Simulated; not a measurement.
# O on Pb(100): change of the work function

How does O on the top site change the work function of Pb(100) as the layer fills?

Main program and level: unnamed code; plane-wave DFT, PBEsol, built-in PAW, in the first sound run; inputs show where later runs differ.

### Step 1. Set-up

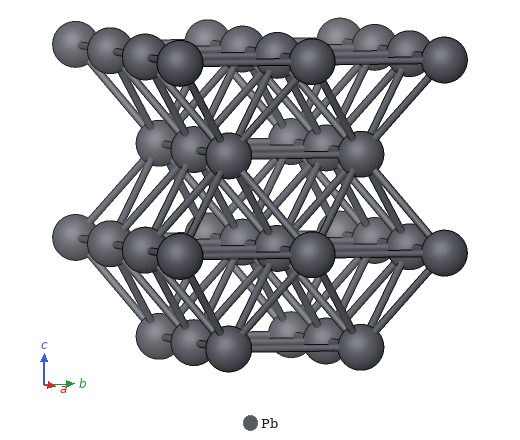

The starting structure, seen from the side, with the c axis up (lead dark grey). 3×2×1 cells are drawn. Some periodic images of atoms are drawn too.

The cell holds 4 atoms: 4 Pb. Cell: a = 3.500 Å, b = 3.500 Å, c = 25.425 Å, α = 90.0°, β = 90.0°, γ = 90.0°. Vacuum lies along c.

### Step 2. The clean slab

The bare slab comes first, as the zero from which every change is counted. The two lowest layers are held at bulk places and the upper ones relax. The dipole correction removes the false field that a one-sided slab makes across the periodic vacuum, so each face gets a flat vacuum level of its own.

input.yaml reads:

```yaml
crystal:
  lattice:
    - [3.5001785669, 0.0, 0.0]
    - [0.0, 3.5001785669, 0.0]
    - [0.0, 0.0, 25.425]
  atoms:
    - { symbol: Pb, position: [0.5, 0.5, 0.3539823009] }
    - { symbol: Pb, position: [0.0, 0.0, 0.4513274336] }
    - { symbol: Pb, position: [0.5, 0.5, 0.5486725664] }
    - { symbol: Pb, position: [0.0, 0.0, 0.6460176991] }
kpoints:
  mp_grid: { grid: [9, 9, 1] }
hamiltonian:
  xc: pbesol
scf:
  occupations: { method: fermi_dirac, width: 0.1 }
  convergence: { dr2_threshold: 1.0e-08 }
efield:
  axis: 3
  dipole_correction: true
  ramp_position: 0.97
  ramp_width: 0.06
relax:
  f_tol: 0.02
  max_steps: 60
  constraints: [{ sites: [0, 1] }]
output:
  write_potential: true
  write_density: true
  volumetric_format: npy
```

Run with:

```
dft run input.yaml --threads 4 --pin off --max-ram 12288MiB --backend cpu --events-out ev --progress --plain --runs-dir out
```

Numbers of over 12 decimals in the logs are rounded to 6 here.

What it wrote:

```text
Engine: dft, aarch64-unknown-linux-gnu
Pseudopotentials: kind: paw
Pseudopotential: Pb, paw, valence charge 14, recommended cutoff 420 eV (normal), Pb.paw
Functional definition: PBEsol
  exchange = pbesol_x
  correlation = pbesol_c
Crystal: 4 atoms, lattice volume = 311.488 Å³
Basis set: ecut = 420 eV, 6073 PW (Γ), exchange–correlation on 48×48×360 points (8 copies of the dense FFT grid, shifted against one another)
Bands: 34, of which v1, the nominal top of the filled ones, is band 28 counted from 1 (27 counted from 0)
Symmetry: 8 space group operations
k-points: 15 of 81
Non-local potential: Pb, projectors of the file, l = 0: 2, l = 1: 2, l = 2: 2, l = 3: 2
PAW form: soft (Blöchl's): semilocal exchange-correlation on the pseudo side does not see the compensation charge
PAW frozen core: Pb, regenerated for the run's functional, and the local potential with it (the file was generated under x = pbe(κ = 0.804, μ = 0.219515), c = pbe(β = 0.066725))
PAW one-centre angular grid: Pb, 590 points (default); XC on 64 Gauss nodes
Initial density: superposition of atomic densities (neutral atoms: chi_scale 0, normalization atom), corrected by the library's trained network
Initial wavefunctions: pseudopotential atomic-orbital guess
Functional: x = pbesol(κ = 0.804, μ = 0.123457), c = pbesol(β = 0.046)
SCF iter   1: F=—  HF=-47019.140311 eV  |F-HF|=—  |Δ(HF+E_count)|=         —  Δρ=1.59e-3  dr2=1.09e-2  ethr=1.77e-3  p=0.000 e·Å  D=2.40e-15 V/Å  ΔV_dip=-0.00 eV  dr2_dipole=5.78e-10  V_vac-E_F(+/−)=3.69/3.69 eV  ⟨swp⟩=7.9  Hψ=2336  notcnv=0
efield: sawtooth ramp at fractional position 0.9700 (set: `efield.ramp_position`, or a place that a band, a saddle search or an elastic batch's reference lends), width 0.0600; the density the first Hamiltonian is built on has a dipole p = 0.000 e·Å; the dipole correction subtracts the counter field D = 2.40e-15 V/Å, which shifts the + side's vacuum level by -0.00 eV against the − side's; the planar-averaged density in the ramp window peaks in size at 6.1e-6 e/Å³
preconditioner: auto → LDOS  [insulator: Δε(μ)=0.347 eV  Ē_g=15.736 eV  σ=0.100 eV  W_gap=0.57  n_scr=52 (ndim 8)  ℏωp=15.7 eV  f_vac=0.550  D(μ)=1.52/eV (n_scr^D=6)  ε∞_Penn≈2.0  β→1.0]
SCF iter   2: F=—  HF=-47019.139262 eV  |F-HF|=—  |Δ(HF+E_count)|=   1.05e-3  Δρ=7.43e-4  dr2=1.52e-3  ethr=1.94e-5  p=-0.000 e·Å  D=-3.47e-6 V/Å  ΔV_dip=0.00 eV  dr2_dipole=2.29e-8  V_vac-E_F(+/−)=3.83/3.83 eV  ⟨swp⟩=2.3  Hψ=1106  notcnv=0  defer=1
SCF iter   3: F=—  HF=-47019.138825 eV  |F-HF|=—  |Δ(HF+E_count)|=   4.37e-4  Δρ=2.38e-4  dr2=2.17e-4  ethr=2.71e-6  p=0.000 e·Å  D=5.39e-6 V/Å  ΔV_dip=-0.00 eV  dr2_dipole=1.36e-8  V_vac-E_F(+/−)=3.81/3.81 eV  ⟨swp⟩=2.0  Hψ=932  notcnv=0  defer=1
SCF iter   4: F=—  HF=-47019.138779 eV  |F-HF|=—  |Δ(HF+E_count)|=   4.61e-5  Δρ=5.22e-5  dr2=1.58e-5  ethr=3.88e-7  p=0.000 e·Å  D=7.83e-7 V/Å  ΔV_dip=-0.00 eV  dr2_dipole=6.77e-10  V_vac-E_F(+/−)=3.82/3.82 eV  ⟨swp⟩=2.0  Hψ=932  notcnv=0  defer=1
SCF iter   5: F=—  HF=-47019.138776 eV  |F-HF|=—  |Δ(HF+E_count)|=   2.89e-6  Δρ=1.59e-5  dr2=1.39e-6  ethr=2.82e-8  p=0.000 e·Å  D=6.91e-7 V/Å  ΔV_dip=-0.00 eV  dr2_dipole=2.49e-11  V_vac-E_F(+/−)=3.82/3.82 eV  ⟨swp⟩=2.0  Hψ=934  notcnv=0  defer=1
SCF iter   6: F=—  HF=-47019.138805 eV  |F-HF|=—  |Δ(HF+E_count)|=   2.90e-5  Δρ=3.36e-6  dr2=3.92e-8  ethr=2.48e-9  p=0.000 e·Å  D=7.98e-8 V/Å  ΔV_dip=-0.00 eV  dr2_dipole=3.92e-13  V_vac-E_F(+/−)=3.82/3.82 eV  ⟨swp⟩=2.0  Hψ=913  notcnv=0  defer=1
SCF iter   7: F=-47019.138805 eV  HF=-47019.138805 eV  |F-HF|=2.65e-9  |Δ(HF+E_count)|=   3.69e-8  Δρ=9.57e-7  dr2=2.99e-9  ethr=1.79e-11  p=-0.000 e·Å  D=-1.44e-8 V/Å  ΔV_dip=0.00 eV  dr2_dipole=1.82e-12  V_vac-E_F(+/−)=3.82/3.82 eV  ⟨swp⟩=9.9  Hψ=3684  notcnv=0
SCF 1 converged in 7 iterations: F = -47019.138805 eV  dr2 = 2.99e-9
  greatest PAW one-centre occupation: 0.979 electrons in one spin orbital (limit 2), on the Pb atom at site 0 (counted from 0), in its partial waves of l = 2
relax step   1: F+E_penalty+E_count = -47019.13880505 eV  Δ(F+E_penalty+E_count) = +0.000e0 eV  max|allowed force component| = 4.603e-1 eV/Å  Δτ_max = 0.0000 Å  (7 SCF iters, accepted)
Initial density: handed on by an earlier stage of this run
Initial wavefunctions: those handed on with the density
iter 1 solved again at ethr=2.66e-5 eV; its pass at ethr=3.10e-3 eV (dr2=1.49e-2 eV) is discarded
SCF iter   1: F=—  HF=-47019.185198 eV  |F-HF|=—  |Δ(HF+E_count)|=         —  Δρ=9.98e-4  dr2=1.64e-2  ethr=2.66e-5  p=0.000 e·Å  D=2.48e-8 V/Å  ΔV_dip=-0.00 eV  dr2_dipole=3.77e-3  V_vac-E_F(+/−)=3.85/3.85 eV  ⟨swp⟩=1.6  Hψ=2153  notcnv=0  defer=1
efield: sawtooth ramp at fractional position 0.9700 (set: `efield.ramp_position`, or a place that a band, a saddle search or an elastic batch's reference lends), width 0.0600; the density the first Hamiltonian is built on has a dipole p = 0.000 e·Å; the dipole correction subtracts the counter field D = 2.48e-8 V/Å, which shifts the + side's vacuum level by -0.00 eV against the − side's; the planar-averaged density in the ramp window peaks in size at 3.6e-7 e/Å³
preconditioner: auto → LDOS  [metal: Δε(μ)=0.225 eV  Ē_g=15.820 eV  σ=0.100 eV  W_gap=0.42  n_scr=52 (ndim 8)  ℏωp=15.7 eV  f_vac=0.556  D(μ)=1.45/eV (n_scr^D=6)  β→1.0]
SCF iter   2: F=—  HF=-47019.184140 eV  |F-HF|=—  |Δ(HF+E_count)|=   1.06e-3  Δρ=3.08e-4  dr2=5.12e-3  ethr=2.66e-5  p=-0.002 e·Å  D=-1.09e-3 V/Å  ΔV_dip=0.03 eV  dr2_dipole=1.66e-3  V_vac-E_F(+/−)=3.90/3.87 eV  ⟨swp⟩=2.0  Hψ=567  notcnv=0  defer=1
SCF iter   3: F=—  HF=-47019.183889 eV  |F-HF|=—  |Δ(HF+E_count)|=   2.51e-4  Δρ=1.50e-4  dr2=4.29e-4  ethr=9.15e-6  p=-0.001 e·Å  D=-7.33e-4 V/Å  ΔV_dip=0.02 eV  dr2_dipole=9.87e-5  V_vac-E_F(+/−)=3.88/3.86 eV  ⟨swp⟩=1.8  Hψ=550  notcnv=0  defer=1
SCF iter   4: F=—  HF=-47019.183849 eV  |F-HF|=—  |Δ(HF+E_count)|=   3.95e-5  Δρ=2.99e-5  dr2=9.33e-6  ethr=7.66e-7  p=-0.002 e·Å  D=-9.48e-4 V/Å  ΔV_dip=0.02 eV  dr2_dipole=2.53e-6  V_vac-E_F(+/−)=3.89/3.87 eV  ⟨swp⟩=2.8  Hψ=894  notcnv=0  defer=1
SCF iter   5: F=—  HF=-47019.183873 eV  |F-HF|=—  |Δ(HF+E_count)|=   2.37e-5  Δρ=8.61e-6  dr2=7.55e-7  ethr=1.67e-8  p=-0.002 e·Å  D=-1.05e-3 V/Å  ΔV_dip=0.03 eV  dr2_dipole=1.26e-7  V_vac-E_F(+/−)=3.89/3.86 eV  ⟨swp⟩=2.9  Hψ=1007  notcnv=0  defer=1
SCF iter   6: F=—  HF=-47019.183873 eV  |F-HF|=—  |Δ(HF+E_count)|=   2.52e-8  Δρ=2.41e-6  dr2=3.08e-8  ethr=1.35e-9  p=-0.002 e·Å  D=-1.04e-3 V/Å  ΔV_dip=0.03 eV  dr2_dipole=4.68e-9  V_vac-E_F(+/−)=3.89/3.87 eV  ⟨swp⟩=2.9  Hψ=959  notcnv=0  defer=1
SCF iter   7: F=-47019.183873 eV  HF=-47019.183873 eV  |F-HF|=1.27e-9  |Δ(HF+E_count)|=   6.32e-9  Δρ=6.69e-7  dr2=2.85e-9  ethr=1.79e-11  p=-0.002 e·Å  D=-1.04e-3 V/Å  ΔV_dip=0.03 eV  dr2_dipole=1.06e-11  V_vac-E_F(+/−)=3.89/3.87 eV  ⟨swp⟩=9.4  Hψ=3669  notcnv=0
SCF 2 converged in 7 iterations: F = -47019.183873 eV  dr2 = 2.85e-9
  greatest PAW one-centre occupation: 0.978 electrons in one spin orbital (limit 2), on the Pb atom at site 0 (counted from 0), in its partial waves of l = 2
relax step   2: F+E_penalty+E_count = -47019.18387305 eV  Δ(F+E_penalty+E_count) = -4.507e-2 eV  max|allowed force component| = 6.773e-2 eV/Å  Δτ_max = 0.1277 Å  (7 SCF iters, accepted)
SCF iter   1: F=—  HF=-47019.184553 eV  |F-HF|=—  |Δ(HF+E_count)|=         —  Δρ=1.56e-4  dr2=7.47e-4  ethr=6.77e-6  p=-0.002 e·Å  D=-1.04e-3 V/Å  ΔV_dip=0.03 eV  dr2_dipole=2.54e-4  V_vac-E_F(+/−)=3.90/3.87 eV  ⟨swp⟩=3.7  Hψ=1434  notcnv=0  defer=1
efield: sawtooth ramp at fractional position 0.9700 (set: `efield.ramp_position`, or a place that a band, a saddle search or an elastic batch's reference lends), width 0.0600; the density the first Hamiltonian is built on has a dipole p = -0.002 e·Å; the dipole correction subtracts the counter field D = -1.04e-3 V/Å, which shifts the + side's vacuum level by +0.03 eV against the − side's; the planar-averaged density in the ramp window peaks in size at 3.5e-7 e/Å³
preconditioner: auto → LDOS  [metal: Δε(μ)=0.212 eV  Ē_g=15.818 eV  σ=0.100 eV  W_gap=0.42  n_scr=52 (ndim 8)  ℏωp=15.7 eV  f_vac=0.555  D(μ)=1.48/eV (n_scr^D=6)  β→1.0]
SCF iter   2: F=—  HF=-47019.184514 eV  |F-HF|=—  |Δ(HF+E_count)|=   3.86e-5  Δρ=5.22e-5  dr2=1.48e-4  ethr=1.33e-6  p=-0.003 e·Å  D=-1.52e-3 V/Å  ΔV_dip=0.04 eV  dr2_dipole=4.86e-5  V_vac-E_F(+/−)=3.91/3.87 eV  ⟨swp⟩=1.1  Hψ=632  notcnv=0  defer=1
SCF iter   3: F=—  HF=-47019.184504 eV  |F-HF|=—  |Δ(HF+E_count)|=   9.72e-6  Δρ=2.03e-5  dr2=6.44e-6  ethr=2.65e-7  p=-0.002 e·Å  D=-1.30e-3 V/Å  ΔV_dip=0.03 eV  dr2_dipole=7.80e-7  V_vac-E_F(+/−)=3.90/3.87 eV  ⟨swp⟩=1.9  Hψ=569  notcnv=0  defer=1
SCF iter   4: F=—  HF=-47019.184532 eV  |F-HF|=—  |Δ(HF+E_count)|=   2.77e-5  Δρ=7.09e-6  dr2=4.85e-7  ethr=1.15e-8  p=-0.002 e·Å  D=-1.31e-3 V/Å  ΔV_dip=0.03 eV  dr2_dipole=1.40e-8  V_vac-E_F(+/−)=3.90/3.87 eV  ⟨swp⟩=2.3  Hψ=877  notcnv=0  defer=1
SCF iter   5: F=-47019.184532 eV  HF=-47019.184532 eV  |F-HF|=1.50e-9  |Δ(HF+E_count)|=   3.98e-8  Δρ=1.12e-6  dr2=6.89e-9  ethr=1.79e-11  p=-0.002 e·Å  D=-1.32e-3 V/Å  ΔV_dip=0.03 eV  dr2_dipole=1.83e-9  V_vac-E_F(+/−)=3.90/3.87 eV  ⟨swp⟩=8.9  Hψ=4250  notcnv=0
SCF 3 converged in 5 iterations: F = -47019.184532 eV  dr2 = 6.89e-9
relax step   3: F+E_penalty+E_count = -47019.18453197 eV  Δ(F+E_penalty+E_count) = -6.589e-4 eV  max|allowed force component| = 1.113e-2 eV/Å  Δτ_max = 0.0210 Å  (5 SCF iters, accepted)
NSCF: frozen V_eff on 15 k-points
the band table was solved once a step of the walk had ended and its energy, with any forces and stress, was formed, with the checks that follow a solve (2517 applications of the Hamiltonian). They found nothing against the state; the energy, forces and stress were not computed again (output.eigenvalues in the input reference)
WARN: The input density's exchange-correlation potential varies sharply where the density is thin. Do not read a vacuum level from v_tot or v_xc, or from such a field of the output density. On a cell that repeats whose density bears no net charge and no dipole along the vacuum's axis use v_es (v_loc + v_h of the components); under efield.dipole_correction with no amplitude use v_es + v_field, which holds any external [...]
SCF converged after 5 iterations
Free energy (F): -47019.184532 eV
Harris-Foulkes:  -47019.184532 eV  (|F-HF|=1.50e-9)
Internal energy: -47019.132516 eV  (E = F + TS)
E sigma→0 (E₀):  -47019.158524 eV
Entropy (-TS):   -0.052016 eV (-13.004 meV/atom)
Fermi energy:    1.870492 eV
Dipole field:    D = -0.001272 V/Å  (p = -0.002190 e·Å, saw-weighted, corrected)
Work function:   Φ+ = 3.9027 eV   Φ− = 3.8703 eV
Levels:          The Fermi level and band energies are counted from a zero that moves with the ramp; work functions are not
--- Per-component energies (eV) ---
  E_band       = -655.682651
  E_kinetic    = 1154.419220
  E_local      = -42225.345487  (includes V_loc(G=0)·N_el)
  E_nonlocal   = 1406.473514
  E_hartree    = 20439.640276
  E_xc         = -874.518597
  E_vxc        = -528.933052  (∫ρ·V_xc dr)
  E_paw        = -41022.571291  (= ΣΔE_a)
  E_vpaw       = -1341.574084  (= ΣTr[D̂ρ^β])
  E_aug_tail   = 0.000193  (compensation charges beyond the density's cutoff)
  E_efield     = 0.000001  (sawtooth field / dipole correction)
  E_vefield    = -0.000936  (∫n·V_field dr)
  E_ewald      = 14102.521187
  E_core_change = 0.248466  (= ΣΔE_core)
  E_smearing   = -0.052016  (= −TS)
  E_closure    = -0.000000  (closes the sum)
  Σ components = -47019.184532   (vs F -47019.184532, Δ=0.00e0)
--- Forces (eV/Å), atoms counted from 1 ---
  atom   1  Pb     0.00000000    -0.00000000     0.33014566
  atom   2  Pb    -0.00000000     0.00000000    -0.33088820
  atom   3  Pb    -0.00000000     0.00000000    -0.01039920
  atom   4  Pb     0.00000000     0.00000000     0.01113158
  max |Σ_I F_I| component: 1.02e-5 eV/Å
--- Band table (eV; the first three rows and the last of 15) ---
  k-point 0: bands = [... 24 lower, -0.6619, 1.3710, 3.7430, 4.1313, 4.1313, 5.1184, 5.1184, 5.3356, ... 2 higher]
  k-point 1: bands = [... 24 lower, -0.5052, 1.2277, 2.7485, 3.2095, 4.3140, 4.6897, 4.8314, 5.2820, ... 2 higher]
  k-point 2: bands = [... 24 lower, -0.2085, 0.2250, 1.0507, 2.1359, 3.2209, 4.3155, 4.8465, 5.1552, ... 2 higher]
  k-point 14: bands = [... 24 lower, -1.0879, -0.7166, -0.1151, -0.0569, 1.0909, 1.6746, 2.3273, 3.0548, ... 2 higher]
--- Relaxed structure (3 steps of the walk, 3 accepted, 0 SCFs on fresh bases) ---
  F+E_penalty+E_count = -47019.18453197 eV   max|allowed force component| = 1.113e-2 eV/Å
  atoms:
    - { symbol: Pb, position: [0.5, 0.5, 0.3539823009] }
    - { symbol: Pb, position: [0.0, 0.0, 0.451327] }
    - { symbol: Pb, position: [0.5, 0.5, 0.551750] }
    - { symbol: Pb, position: [-7.26968385767658e-18, 0.0, 0.640867] }
```

Wall time 7.6 s (4 threads of Arm Neoverse V2, shared host); peak memory 0.61 GiB.

The steps of the relaxation:

| step | energy less that of the first step (eV) | largest force component (eV/Å) |
| --- | --- | --- |
| 1 | 0.0000 | 0.4603 |
| 2 | -0.0451 | 0.0677 |
| 3 | -0.0457 | 0.0111 |

Forces are held to the 8 operations that the run works with; a distortion that breaks them can't arise in this run.

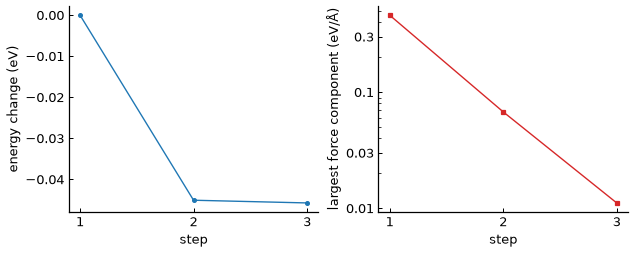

Energy and largest force along the relaxation.

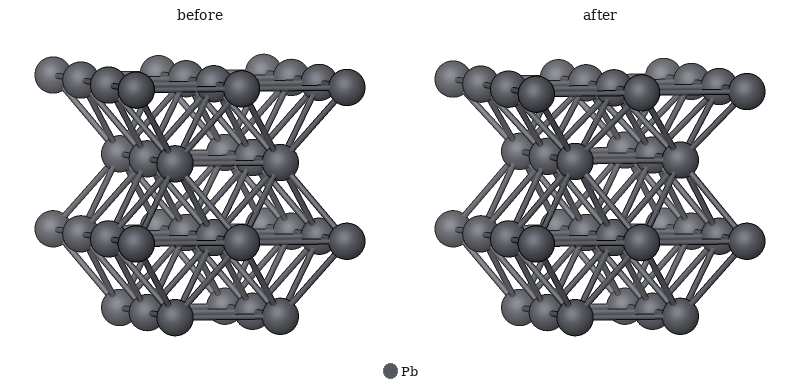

Before and after, at one scale.

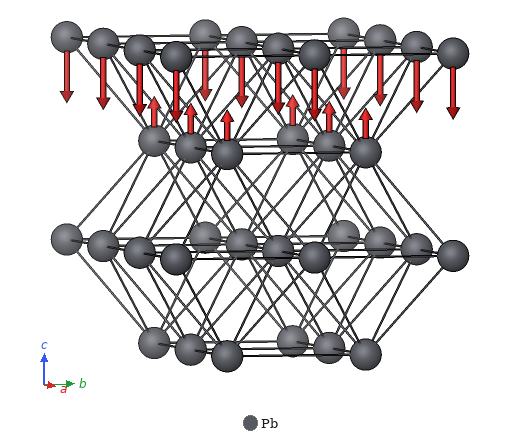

Displacements in the relaxation, exaggerated; the longest in the cell stands for 0.13 Å. 3×2×1 cells are drawn. Some periodic images of atoms are drawn too.

The atoms that moved most (Å):

| atom | dx | dy | dz | length |
| --- | --- | --- | --- | --- |
| Pb4 | 0.000 | 0.000 | -0.131 | 0.131 |
| Pb3 | 0.000 | 0.000 | 0.078 | 0.078 |

Final coordinates:

```xyz
4
Lattice="3.5002 0.0000 0.0000 0.0000 3.5002 0.0000 0.0000 0.0000 25.4250" Properties=species:S:1:pos:R:3
Pb    1.7501    1.7501    9.0000
Pb    0.0000    0.0000   11.4750
Pb    1.7501    1.7501   14.0282
Pb    0.0000    0.0000   16.2940
```

This step gave:

- energy at zero smearing: -47019.1585 eV
- work function, upper face: 3.903 eV
- work function, lower face: 3.870 eV
- dipole along the normal: -0.002190 e·Å
- step between the vacuum levels: 0.03235 eV

Running mean over 2.475 Å of the planar mean; the ramp of the sawtooth is left out. Table of electron's electrostatic potential energy less the Fermi level by z:

| z (Å) | electron's electrostatic potential energy less the Fermi level (eV) |
| --- | --- |
| 3 | 3.87 |
| 4 | 3.87 |
| 5 | 3.86 |
| 6 | 3.77 |
| 7 | 2.71 |
| 8 | -2.18 |
| 9 | -5.22 |
| 10 | -5.43 |
| 11 | -5.43 |
| 12 | -5.23 |
| 13 | -5.07 |
| 14 | -5.57 |
| 15 | -6.54 |
| 16 | -5.85 |
| 17 | -3.62 |
| 18 | 1.59 |
| 19 | 3.70 |
| 20 | 3.88 |
| 21 | 3.90 |
| 22 | 3.90 |

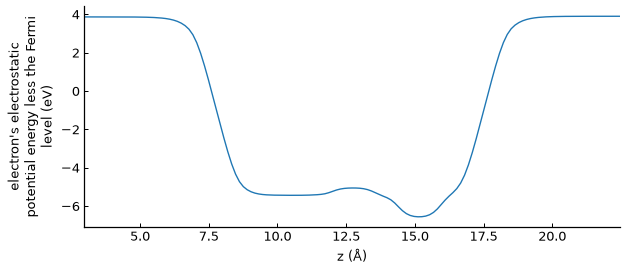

Electron's electrostatic potential energy less the Fermi level, plotted against z.

The relaxation took 3 steps and lowered the energy by 0.046 eV; the largest force on the free atoms ends at 0.011 eV/Å.

The work function of the upper face is 3.90 eV.

(Part 1 of 5 ends here.)

[Logs are printed without paths, hosts, clocks, repeated set-up lines and the standing remarks that a program may print on its own settings, such as how far it seeks lower states.]

[Hosts, paths, dates, database ids (printed as entryN), source tags and the programs' standing remarks are cut or masked in the printed files.]

[Maps of the electrostatic potential energy from the program leave out the sawtooth potential of an applied field or a dipole correction, so their vacuum need not be flat; planar profiles and work functions include it.]
